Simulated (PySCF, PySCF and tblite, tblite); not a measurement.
# C7H8: telling isomers apart by computed NMR, part 2 of 3

PySCF and tblite. Atoms count from 0. The steps go on from the part before.

### 6 Shieldings, isomer B, conformer 1: B3LYP/pcSseg-1 in water

Job settings and geometry (Å):

```
{"job": {"xc": "B3LYP", "basis": "pcSseg-1", "solvent": "water", "kind": "nmr", "pop": false}, "charge": 0, "multiplicity": 1}
C      3.148512     0.641533    -0.683494
C      2.079418     0.101500    -0.644925
C      0.802746    -0.529400    -0.573340
C      0.410981    -1.276387     0.668630
C     -0.244414     0.043295     0.370747
C     -1.643916     0.087535    -0.068168
C     -2.472356     1.085795     0.191805
H      4.086833     1.106918    -0.732341
H      0.447330    -0.914939    -1.522512
H      1.120379    -1.314953     1.481317
H     -0.175539    -2.175531     0.551399
H      0.069020     0.889665     0.970277
H     -1.981799    -0.767049    -0.641550
H     -2.158303     1.946854     0.758384
H     -3.493307     1.083155    -0.148143
```

The program printed:

```text
coarse grid: 12568 points
cycle   1  E = -271.3039228791  dE =  1.012e+00  |g| = 4.512e-01  |ddm| = 3.680e+00
cycle   2  E = -271.3097253080  dE = -5.802e-03  |g| = 4.318e-01  |ddm| = 9.104e-01
cycle   3  E = -271.3586008340  dE = -4.888e-02  |g| = 5.453e-02  |ddm| = 4.125e-01
cycle   4  E = -271.3588781291  dE = -2.773e-04  |g| = 4.365e-02  |ddm| = 7.099e-02
cycle   5  E = -271.3593443825  dE = -4.663e-04  |g| = 7.962e-03  |ddm| = 3.374e-02
cycle   6  E = -271.3593579530  dE = -1.357e-05  |g| = 2.782e-03  |ddm| = 8.187e-03
cycle   7  E = -271.3593597534  dE = -1.800e-06  |g| = 7.573e-04  |ddm| = 2.398e-03
final grid: 121432 points
cycle   8  E = -271.4190418449  dE = -3.891e-05  |g| = 6.177e-03  |ddm| = 4.020e-02
cycle   9  E = -271.4190372791  dE =  4.566e-06  |g| = 7.484e-03  |ddm| = 1.276e-02
cycle  10  E = -271.4190516845  dE = -1.441e-05  |g| = 1.433e-03  |ddm| = 7.310e-03
cycle  11  E = -271.4190521909  dE = -5.064e-07  |g| = 2.658e-04  |ddm| = 1.233e-03
cycle  12  E = -271.4190522020  dE = -1.112e-08  |g| = 1.639e-04  |ddm| = 2.876e-04
cycle  13  E = -271.4190522084  dE = -6.321e-09  |g| = 3.412e-05  |ddm| = 1.280e-04
cycle  14  E = -271.4190522086  dE = -2.717e-10  |g| = 9.110e-06  |ddm| = 3.281e-05
converged SCF energy = -271.4190522086

GIAO shielding tensors (ppm)
atom      isotropic    diamagn.    paramagn.     s11        s22        s33       span
  0 C      113.670     256.698    -143.029     36.789     45.082    259.138    222.349
  1 C       89.674     254.386    -164.712    -16.993     -9.273    295.288    312.281
  2 C      171.668     255.841     -84.174    140.148    162.354    212.501     72.353
  3 C      161.764     252.177     -90.413    134.123    157.927    193.241     59.118
  4 C      149.061     248.805     -99.744    107.308    138.473    201.401     94.093
  5 C       30.549     252.208    -221.658    -90.520     43.953    138.215    228.735
  6 C       62.485     253.126    -190.641    -52.004     82.023    157.436    209.440
  7 H       30.285      34.054      -3.769     24.678     24.978     41.198     16.519
  8 H       30.366      29.940       0.426     23.109     29.084     38.905     15.796
  9 H       30.663      31.013      -0.350     25.718     27.820     38.451     12.733
 10 H       30.814      30.959      -0.144     25.633     27.443     39.367     13.734
 11 H       30.047      33.052      -3.005     24.427     29.731     35.982     11.554
 12 H       26.310      31.029      -4.718     23.682     24.378     30.871      7.189
 13 H       26.218      31.553      -5.335     22.557     25.562     30.534      7.977
 14 H       26.503      28.261      -1.759     23.350     25.573     30.584      7.234
```

Run time: 17 s. Hardware: 1 thread of INTEL XEON PLATINUM 8581C at 2.30GHz, shared host.

Key values: HOMO -6.71 eV, LUMO -0.06 eV; dipole 1.02 D.

### 7 Shieldings, isomer B, conformer 2: B3LYP/pcSseg-1 in water

Job settings and geometry (Å):

```
{"job": {"xc": "B3LYP", "basis": "pcSseg-1", "solvent": "water", "kind": "nmr", "pop": false}, "charge": 0, "multiplicity": 1}
C      3.250902    -0.272964     0.347237
C      2.069510    -0.071524     0.346493
C      0.663541     0.164731     0.319910
C      0.110928     1.271449    -0.527361
C     -0.110545    -0.154560    -0.951765
C     -1.438607    -0.785781    -0.864465
C     -2.371954    -0.507782     0.032532
H      4.284365    -0.449964     0.364297
H      0.161246    -0.050329     1.256112
H      0.807218     1.864646    -1.101399
H     -0.735658     1.824749    -0.150546
H      0.491005    -0.498428    -1.784379
H     -1.629043    -1.544851    -1.612006
H     -2.237604     0.235677     0.800774
H     -3.319718    -1.017080     0.034258
```

The program printed:

```text
coarse grid: 12568 points
cycle   1  E = -271.2996407569  dE =  1.013e+00  |g| = 4.513e-01  |ddm| = 3.703e+00
cycle   2  E = -271.3042923101  dE = -4.652e-03  |g| = 4.369e-01  |ddm| = 9.274e-01
cycle   3  E = -271.3542887765  dE = -5.000e-02  |g| = 5.163e-02  |ddm| = 4.304e-01
cycle   4  E = -271.3545322558  dE = -2.435e-04  |g| = 4.111e-02  |ddm| = 6.851e-02
cycle   5  E = -271.3549408601  dE = -4.086e-04  |g| = 8.707e-03  |ddm| = 3.275e-02
cycle   6  E = -271.3549571126  dE = -1.625e-05  |g| = 3.098e-03  |ddm| = 9.269e-03
cycle   7  E = -271.3549594028  dE = -2.290e-06  |g| = 7.898e-04  |ddm| = 2.564e-03
final grid: 121432 points
cycle   8  E = -271.4152124284  dE = -4.517e-05  |g| = 6.073e-03  |ddm| = 6.203e-02
cycle   9  E = -271.4152093289  dE =  3.099e-06  |g| = 7.019e-03  |ddm| = 1.270e-02
cycle  10  E = -271.4152220150  dE = -1.269e-05  |g| = 1.148e-03  |ddm| = 6.959e-03
cycle  11  E = -271.4152223306  dE = -3.156e-07  |g| = 3.049e-04  |ddm| = 1.125e-03
cycle  12  E = -271.4152223492  dE = -1.863e-08  |g| = 1.376e-04  |ddm| = 3.219e-04
cycle  13  E = -271.4152223535  dE = -4.281e-09  |g| = 4.030e-05  |ddm| = 1.186e-04
cycle  14  E = -271.4152223538  dE = -3.570e-10  |g| = 1.281e-05  |ddm| = 3.743e-05
converged SCF energy = -271.4152223538

GIAO shielding tensors (ppm)
atom      isotropic    diamagn.    paramagn.     s11        s22        s33       span
  0 C      113.776     256.673    -142.897     37.633     45.745    257.949    220.315
  1 C       89.328     253.517    -164.189    -17.852     -9.688    295.526    313.378
  2 C      163.798     254.253     -90.455    127.492    156.918    206.983     79.492
  3 C      156.304     251.474     -95.169    131.854    148.994    188.065     56.211
  4 C      156.114     251.642     -95.527    115.034    151.120    202.189     87.156
  5 C       32.140     250.787    -218.647    -90.497     32.263    154.653    245.150
  6 C       67.255     255.777    -188.521    -49.178     78.539    172.406    221.584
  7 H       30.260      33.988      -3.728     24.680     24.981     41.118     16.438
  8 H       30.284      31.226      -0.942     23.163     29.776     37.912     14.749
  9 H       30.513      30.690      -0.177     25.453     27.539     38.546     13.092
 10 H       30.639      31.598      -0.959     25.667     28.162     38.088     12.421
 11 H       30.210      31.949      -1.739     23.855     29.215     37.559     13.703
 12 H       24.879      29.649      -4.771     23.123     23.892     27.621      4.499
 13 H       26.887      32.808      -5.921     22.973     25.324     32.365      9.392
 14 H       26.666      28.023      -1.356     24.254     25.579     30.166      5.912
```

Run time: 17 s. Hardware: 1 thread of INTEL XEON PLATINUM 8581C at 2.30GHz, shared host.

In short: HOMO -6.71 eV, LUMO -0.31 eV; dipole 0.88 D.

### 8 Boltzmann average, isomer B: properties at B3LYP/pcSseg-1 in water

Job settings and geometry (Å):

```
{"job": {"study": "conf", "smiles": "C#C[C@H]1C[C@@H]1C=C", "search": {"seed": 5607, "n_embed": 60, "ff_keep": 14, "window": 2.5, "nmax": 6, "temps": [250, 298.15, 350], "t_ref": 298.15, "order": 0.001}, "level": {"nmr": {"xc": "B3LYP", "basis": "pcSseg-1", "solvent": "water"}}, "kind": "conf"}, "charge": 0, "multiplicity": 1}
C      3.148512     0.641533    -0.683494
C      2.079418     0.101500    -0.644925
C      0.802746    -0.529400    -0.573340
C      0.410981    -1.276387     0.668630
C     -0.244414     0.043295     0.370747
C     -1.643916     0.087535    -0.068168
C     -2.472356     1.085795     0.191805
H      4.086833     1.106918    -0.732341
H      0.447330    -0.914939    -1.522512
H      1.120379    -1.314953     1.481317
H     -0.175539    -2.175531     0.551399
H      0.069020     0.889665     0.970277
H     -1.981799    -0.767049    -0.641550
H     -2.158303     1.946854     0.758384
H     -3.493307     1.083155    -0.148143
```

The program printed:

```text
conformer  sym    E(xTB)   E(DFT)   G(298.15 K)  weight  dipole/D
    1     C1      0.000    0.000    0.000   0.9668    1.020
    2     C1      1.113    1.891    1.998   0.0331    0.882

mean shielding (ppm) by class
class atoms           250 K   298.15 K      350 K
  0 C  0            113.671    113.673    113.675
  1 C  1             89.668     89.663     89.656
  2 C  2            171.528    171.407     171.25
  3 C  3            161.667    161.583    161.474
  4 C  4            149.186    149.295    149.435
  5 C  5             30.577     30.602     30.634
  6 C  6              62.57     62.643     62.738
  7 H  7             30.284     30.284     30.283
  8 H  8             30.364     30.363     30.361
  9 H  9              30.66     30.658     30.655
 10 H  10            30.811     30.809     30.805
 11 H  11             30.05     30.052     30.055
 12 H  12            26.285     26.263     26.234
 13 H  13             26.23      26.24     26.253
 14 H  14            26.506     26.508     26.511
```

The search (ETKDG and KDG, MMFF94s, GFN2-xTB) embedded 60 structures, kept 3 distinct ones after the force field and 2 after xTB; 2 were carried on (window 2.5 kcal/mol at the search's own energies). Energies: B3LYP/pcSseg-1 in water with D3(BJ).

The conformers at 298 K:

| no. | group | mirror pair | ΔE xTB | ΔE DFT | ΔG | weight (%) | μ (D) | C2–C4–C5–C6 (°) | A, B, C (GHz) |
| --- | --- | --- | --- | --- | --- | --- | --- | --- | --- |
| 1 | C1 | no | 0.00 | 0.00 | 0.00 | 96.7 | 1.02 | -141 | 6.63, 1.46, 1.29 |
| 2 | C1 | no | 1.11 | 1.89 | 2.00 | 3.3 | 0.88 | 39 | 7.61, 1.47, 1.41 |

Energies in kcal/mol. ΔG holds xTB vibrations and rotation, symmetry numbers and mirror pairs.

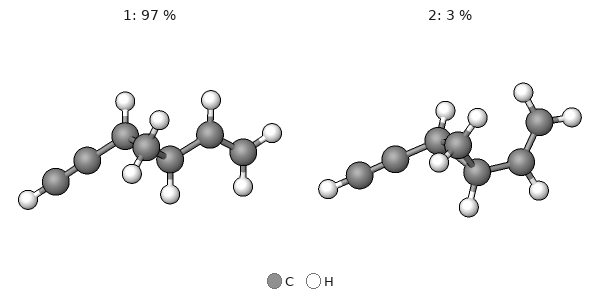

Conformers, most populated first.

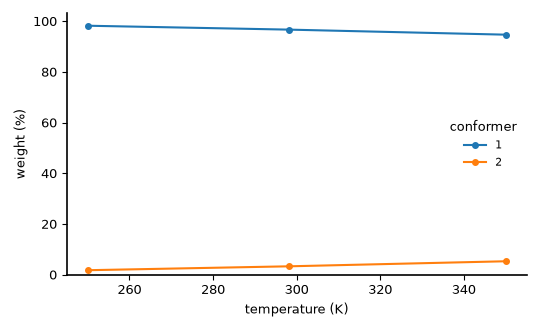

Weights against temperature.

How the weights hang on the way they are made:

```csv
scheme,1,2,mean μ (D)
DFT free energy,97,3,1.01
"DFT energy, symmetry counted",96,4,1.01
DFT energy alone,96,4,1.01
"xTB energy, symmetry counted",87,13,1.00
xTB free energy,89,11,1.00
lowest conformer only,100,0,1.02
equal weights,50,50,0.95
conformers found from three starts alone,100,0,1.02
```

Shifts against references run at the same level (¹³C TMS 182.9, ¹H TMS 31.81 ppm of shielding), by class of atoms, at 298 K:

```csv
atoms,environment,no. 1,no. 2,average
C5,alkene CH,152.3,150.7,152.2
C6,terminal =CH2 carbon,120.4,115.6,120.2
C1,alkyne carbon,93.2,93.5,93.2
C0,terminal alkyne carbon,69.2,69.1,69.2
C4,three-membered-ring carbon,33.8,26.7,33.6
C3,three-membered-ring carbon,21.1,26.5,21.3
C2,three-membered-ring carbon,11.2,19.1,11.4
H13,hydrogen on a terminal =CH2 carbon,5.59,4.92,5.57
H12,hydrogen on an alkene CH,5.50,6.93,5.54
H14,hydrogen on a terminal =CH2 carbon,5.30,5.14,5.30
H11,hydrogen on a three-membered-ring carbon,1.76,1.60,1.76
H7,hydrogen on a terminal alkyne carbon,1.52,1.55,1.52
H8,hydrogen on a three-membered-ring carbon,1.44,1.52,1.45
H9,hydrogen on a three-membered-ring carbon,1.14,1.29,1.15
H10,hydrogen on a three-membered-ring carbon,0.99,1.17,1.00
```

Effective distances for nuclear Overhauser effects, ⟨r⁻⁶⟩^(−1/6) over all pairs of two classes (Å): H9···H10 1.81; H13···H14 1.83; H12···H14 2.44; H9···H11 2.49; H11···H13 2.49; H8···H10 2.51; H8···H12 2.60; H10···H12 2.60.

### 9 Shieldings, isomer B, conformer 1: wB97X-D/pcSseg-1 in benzene

Job settings and geometry (Å):

```
{"job": {"xc": "wB97X-D", "basis": "pcSseg-1", "solvent": "benzene", "kind": "nmr", "pop": false}, "charge": 0, "multiplicity": 1}
C      3.148512     0.641533    -0.683494
C      2.079418     0.101500    -0.644925
C      0.802746    -0.529400    -0.573340
C      0.410981    -1.276387     0.668630
C     -0.244414     0.043295     0.370747
C     -1.643916     0.087535    -0.068168
C     -2.472356     1.085795     0.191805
H      4.086833     1.106918    -0.732341
H      0.447330    -0.914939    -1.522512
H      1.120379    -1.314953     1.481317
H     -0.175539    -2.175531     0.551399
H      0.069020     0.889665     0.970277
H     -1.981799    -0.767049    -0.641550
H     -2.158303     1.946854     0.758384
H     -3.493307     1.083155    -0.148143
```

The program printed:

```text
coarse grid: 12568 points
cycle   1  E = -271.2254052665  dE =  1.360e+00  |g| = 3.300e-01  |ddm| = 3.626e+00
cycle   2  E = -271.2479974930  dE = -2.259e-02  |g| = 2.069e-01  |ddm| = 5.599e-01
cycle   3  E = -271.2574111584  dE = -9.414e-03  |g| = 6.228e-02  |ddm| = 1.969e-01
cycle   4  E = -271.2582097863  dE = -7.986e-04  |g| = 3.174e-02  |ddm| = 7.683e-02
cycle   5  E = -271.2584587818  dE = -2.490e-04  |g| = 5.574e-03  |ddm| = 2.662e-02
cycle   6  E = -271.2584661419  dE = -7.360e-06  |g| = 1.659e-03  |ddm| = 6.760e-03
final grid: 121432 points
cycle   7  E = -271.3062592034  dE = -1.934e-04  |g| = 4.124e-03  |ddm| = 6.889e-02
cycle   8  E = -271.3062612020  dE = -1.999e-06  |g| = 3.375e-03  |ddm| = 1.001e-02
cycle   9  E = -271.3062636305  dE = -2.428e-06  |g| = 1.077e-03  |ddm| = 2.976e-03
cycle  10  E = -271.3062638957  dE = -2.652e-07  |g| = 3.687e-04  |ddm| = 1.274e-03
cycle  11  E = -271.3062639282  dE = -3.252e-08  |g| = 4.864e-05  |ddm| = 3.489e-04
cycle  12  E = -271.3062639291  dE = -8.854e-10  |g| = 1.470e-05  |ddm| = 1.205e-04
converged SCF energy = -271.3062639291

GIAO shielding tensors (ppm)
atom      isotropic    diamagn.    paramagn.     s11        s22        s33       span
  0 C      115.001     257.849    -142.848     38.045     46.474    260.482    222.437
  1 C       94.941     254.997    -160.056     -9.641     -2.195    296.659    306.300
  2 C      177.352     256.120     -78.768    147.089    168.393    216.574     69.485
  3 C      167.356     252.925     -85.568    140.679    163.346    198.044     57.365
  4 C      156.280     249.163     -92.882    116.827    145.936    206.078     89.251
  5 C       37.323     253.426    -216.103    -85.311     53.263    144.018    229.329
  6 C       65.157     253.567    -188.411    -52.171     85.263    162.378    214.549
  7 H       30.369      33.864      -3.495     24.738     24.998     41.373     16.635
  8 H       30.594      30.010       0.584     23.246     29.206     39.329     16.083
  9 H       30.695      31.133      -0.438     25.607     27.657     38.822     13.215
 10 H       30.970      31.273      -0.302     25.678     27.456     39.777     14.099
 11 H       30.128      32.884      -2.756     24.287     29.660     36.438     12.152
 12 H       26.429      30.982      -4.553     23.862     24.466     30.959      7.097
 13 H       26.139      31.284      -5.145     22.299     25.461     30.657      8.358
 14 H       26.422      28.297      -1.875     23.148     25.479     30.638      7.490
```

Run time: 19 s. Hardware: 1 thread of INTEL XEON PLATINUM 8581C at 2.30GHz, shared host.

In short: HOMO -8.72 eV, LUMO 1.94 eV; dipole 0.83 D.

### 10 Single-point energy, isomer B, conformer 1: BLYP/cc-pVDZ in benzene

The job, as its differences from that of step 9:

```diff
@@ -1,2 +1,2 @@
-{"job": {"xc": "wB97X-D", "basis": "pcSseg-1", "solvent": "benzene", "kind": "nmr", "pop": false}, "charge": 0, "multiplicity": 1}
+{"job": {"xc": "BLYP", "basis": "cc-pVDZ", "solvent": "benzene", "kind": "sp"}, "charge": 0, "multiplicity": 1}
 C      3.148512     0.641533    -0.683494
```

The program printed:

```text
coarse grid: 12568 points
cycle   1  E = -271.1739831232  dE =  8.821e-01  |g| = 5.647e-01  |ddm| = 8.677e+00
cycle   2  E = -271.1273892852  dE =  4.659e-02  |g| = 7.001e-01  |ddm| = 2.875e+00
cycle   3  E = -271.2703965683  dE = -1.430e-01  |g| = 6.120e-02  |ddm| = 1.504e+00
cycle   4  E = -271.2710589805  dE = -6.624e-04  |g| = 3.656e-02  |ddm| = 1.542e-01
cycle   5  E = -271.2713476142  dE = -2.886e-04  |g| = 1.763e-02  |ddm| = 6.864e-02
cycle   6  E = -271.2714241232  dE = -7.651e-05  |g| = 5.183e-03  |ddm| = 2.933e-02
cycle   7  E = -271.2714304006  dE = -6.277e-06  |g| = 2.110e-03  |ddm| = 8.965e-03
final grid: 121432 points
cycle   8  E = -271.3016466507  dE = -2.583e-05  |g| = 1.130e-02  |ddm| = 8.633e-02
cycle   9  E = -271.3015710730  dE =  7.558e-05  |g| = 2.012e-02  |ddm| = 5.376e-02
cycle  10  E = -271.3016758324  dE = -1.048e-04  |g| = 4.778e-03  |ddm| = 3.478e-02
cycle  11  E = -271.3016820074  dE = -6.175e-06  |g| = 5.570e-04  |ddm| = 7.457e-03
cycle  12  E = -271.3016820698  dE = -6.238e-08  |g| = 3.070e-04  |ddm| = 1.201e-03
cycle  13  E = -271.3016820921  dE = -2.230e-08  |g| = 1.022e-04  |ddm| = 4.824e-04
cycle  14  E = -271.3016820949  dE = -2.819e-09  |g| = 1.352e-05  |ddm| = 1.645e-04
cycle  15  E = -271.3016820950  dE = -3.854e-11  |g| = 5.299e-06  |ddm| = 2.921e-05
converged SCF energy = -271.3016820950
```

It took 7.1 s on 1 thread of INTEL XEON PLATINUM 8581C at 2.30GHz, shared host.

In short: HOMO -5.44 eV, LUMO -0.47 eV; dipole 0.83 D.

### 11 Shieldings, isomer B, conformer 2: wB97X-D/pcSseg-1 in benzene

Job settings and geometry (Å):

```
{"job": {"xc": "wB97X-D", "basis": "pcSseg-1", "solvent": "benzene", "kind": "nmr", "pop": false}, "charge": 0, "multiplicity": 1}
C      3.250902    -0.272964     0.347237
C      2.069510    -0.071524     0.346493
C      0.663541     0.164731     0.319910
C      0.110928     1.271449    -0.527361
C     -0.110545    -0.154560    -0.951765
C     -1.438607    -0.785781    -0.864465
C     -2.371954    -0.507782     0.032532
H      4.284365    -0.449964     0.364297
H      0.161246    -0.050329     1.256112
H      0.807218     1.864646    -1.101399
H     -0.735658     1.824749    -0.150546
H      0.491005    -0.498428    -1.784379
H     -1.629043    -1.544851    -1.612006
H     -2.237604     0.235677     0.800774
H     -3.319718    -1.017080     0.034258
```

The program printed:

```text
coarse grid: 12568 points
cycle   1  E = -271.2214189737  dE =  1.362e+00  |g| = 3.270e-01  |ddm| = 3.650e+00
cycle   2  E = -271.2441873945  dE = -2.277e-02  |g| = 1.991e-01  |ddm| = 5.557e-01
cycle   3  E = -271.2529696129  dE = -8.782e-03  |g| = 5.893e-02  |ddm| = 1.839e-01
cycle   4  E = -271.2536589333  dE = -6.893e-04  |g| = 3.206e-02  |ddm| = 7.607e-02
cycle   5  E = -271.2539126001  dE = -2.537e-04  |g| = 5.021e-03  |ddm| = 2.665e-02
cycle   6  E = -271.2539187851  dE = -6.185e-06  |g| = 1.722e-03  |ddm| = 6.499e-03
final grid: 121432 points
cycle   7  E = -271.3032431576  dE = -1.850e-04  |g| = 4.299e-03  |ddm| = 7.924e-02
cycle   8  E = -271.3032453525  dE = -2.195e-06  |g| = 3.490e-03  |ddm| = 1.084e-02
cycle   9  E = -271.3032480176  dE = -2.665e-06  |g| = 9.725e-04  |ddm| = 3.042e-03
cycle  10  E = -271.3032482154  dE = -1.978e-07  |g| = 4.461e-04  |ddm| = 1.304e-03
cycle  11  E = -271.3032482630  dE = -4.757e-08  |g| = 5.517e-05  |ddm| = 4.188e-04
cycle  12  E = -271.3032482640  dE = -9.668e-10  |g| = 2.606e-05  |ddm| = 1.218e-04
converged SCF energy = -271.3032482640

GIAO shielding tensors (ppm)
atom      isotropic    diamagn.    paramagn.     s11        s22        s33       span
  0 C      115.190     257.836    -142.646     38.965     47.106    259.500    220.535
  1 C       94.620     254.212    -159.592    -10.429     -2.728    297.016    307.444
  2 C      169.819     253.919     -84.100    134.783    163.461    211.212     76.429
  3 C      162.208     251.831     -89.623    138.493    154.967    193.165     54.671
  4 C      162.993     252.430     -89.437    123.842    157.734    207.404     83.562
  5 C       37.423     251.903    -214.480    -86.861     38.888    160.243    247.104
  6 C       70.806     256.078    -185.272    -47.922     83.922    176.419    224.341
  7 H       30.352      33.807      -3.455     24.744     25.000     41.312     16.568
  8 H       30.471      31.024      -0.553     23.244     29.855     38.314     15.070
  9 H       30.562      30.807      -0.245     25.359     27.404     38.923     13.565
 10 H       30.764      31.666      -0.902     25.645     28.138     38.509     12.864
 11 H       30.335      32.028      -1.693     23.803     29.128     38.074     14.272
 12 H       24.927      29.665      -4.739     23.135     24.064     27.581      4.446
 13 H       26.921      32.646      -5.725     22.826     25.333     32.603      9.777
 14 H       26.600      28.119      -1.519     24.082     25.446     30.272      6.189
```

Run time: 19 s. Hardware: 1 thread of INTEL XEON PLATINUM 8581C at 2.30GHz, shared host.

Key values: HOMO -8.74 eV, LUMO 1.67 eV; dipole 0.76 D.

### 12 Single-point energy, isomer B, conformer 2: BLYP/cc-pVDZ in benzene

The job, as its differences from that of step 11:

```diff
@@ -1,2 +1,2 @@
-{"job": {"xc": "wB97X-D", "basis": "pcSseg-1", "solvent": "benzene", "kind": "nmr", "pop": false}, "charge": 0, "multiplicity": 1}
+{"job": {"xc": "BLYP", "basis": "cc-pVDZ", "solvent": "benzene", "kind": "sp"}, "charge": 0, "multiplicity": 1}
 C      3.250902    -0.272964     0.347237
```

The program printed:

```text
coarse grid: 12568 points
cycle   1  E = -271.1698197263  dE =  8.826e-01  |g| = 5.652e-01  |ddm| = 8.739e+00
cycle   2  E = -271.1190682862  dE =  5.075e-02  |g| = 7.131e-01  |ddm| = 2.913e+00
cycle   3  E = -271.2658168634  dE = -1.467e-01  |g| = 6.804e-02  |ddm| = 1.536e+00
cycle   4  E = -271.2667774661  dE = -9.606e-04  |g| = 3.187e-02  |ddm| = 1.686e-01
cycle   5  E = -271.2670354071  dE = -2.579e-04  |g| = 1.162e-02  |ddm| = 6.601e-02
cycle   6  E = -271.2670643912  dE = -2.898e-05  |g| = 5.138e-03  |ddm| = 2.182e-02
cycle   7  E = -271.2670713394  dE = -6.948e-06  |g| = 1.156e-03  |ddm| = 8.422e-03
final grid: 121432 points
cycle   8  E = -271.2979473705  dE = -3.885e-05  |g| = 1.019e-02  |ddm| = 1.307e-01
cycle   9  E = -271.2978903777  dE =  5.699e-05  |g| = 1.759e-02  |ddm| = 4.939e-02
cycle  10  E = -271.2979646995  dE = -7.432e-05  |g| = 6.738e-03  |ddm| = 3.249e-02
cycle  11  E = -271.2979766365  dE = -1.194e-05  |g| = 5.655e-04  |ddm| = 9.038e-03
cycle  12  E = -271.2979767140  dE = -7.750e-08  |g| = 1.737e-04  |ddm| = 1.286e-03
cycle  13  E = -271.2979767214  dE = -7.404e-09  |g| = 5.294e-05  |ddm| = 3.511e-04
cycle  14  E = -271.2979767221  dE = -6.380e-10  |g| = 2.448e-05  |ddm| = 1.101e-04
converged SCF energy = -271.2979767221
```

Wall time 6.9 s (1 thread of INTEL XEON PLATINUM 8581C at 2.30GHz, shared host).

Key values: HOMO -5.44 eV, LUMO -0.70 eV; dipole 0.73 D.

[end of part 2 of 3]

Hardware used for the timed runs behind this: one thread of Intel Xeon Platinum 8581C. The machines were shared with other jobs.
